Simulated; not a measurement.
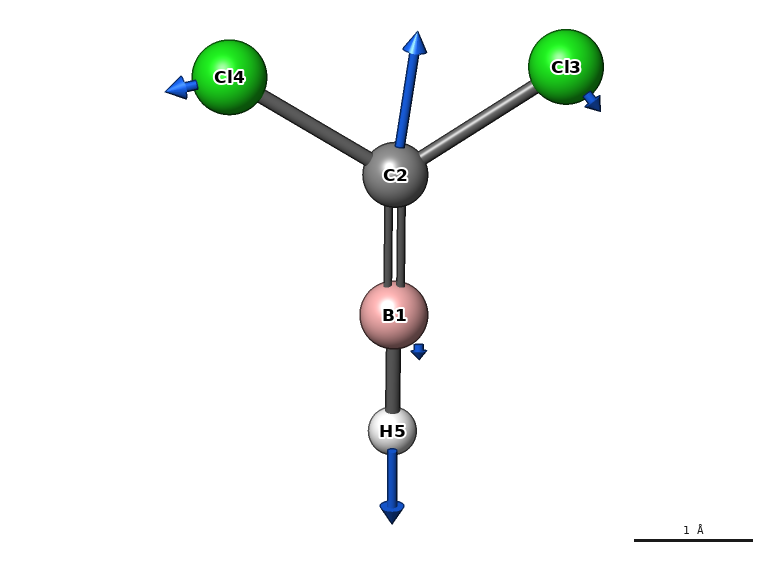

Arrows show the forces on the atoms, 0.6 Å of arrow for 1 eV/Å; forces under a tenth of the largest aren't drawn. Level of theory: ωB97M-V/def2-TZVPP.

### On which atom is the force largest, and how large is it?

On C2: 1.76 eV/Å.

### Which bond do the forces act along most?

B1–C2, now 1.360 Å: the forces push its atoms apart, so a first step downhill lengthens it.

List the force components in the frame of the picture (x right, y up, z towards the viewer), in eV/Å.

```tsv
atom	Fx	Fy	Fz
B1	0.01	−0.23	−0.05
C2	0.26	1.65	0.54
Cl3	0.20	−0.26	−0.05
Cl4	−0.47	−0.10	0.10
H5	0.00	−1.06	−0.55
```

Cost: the wB97M-V/def2-TZVPP run behind this (5 atoms in its input) took 4.4 s of wall time on 4 threads (processor not recorded). The program was a development build.
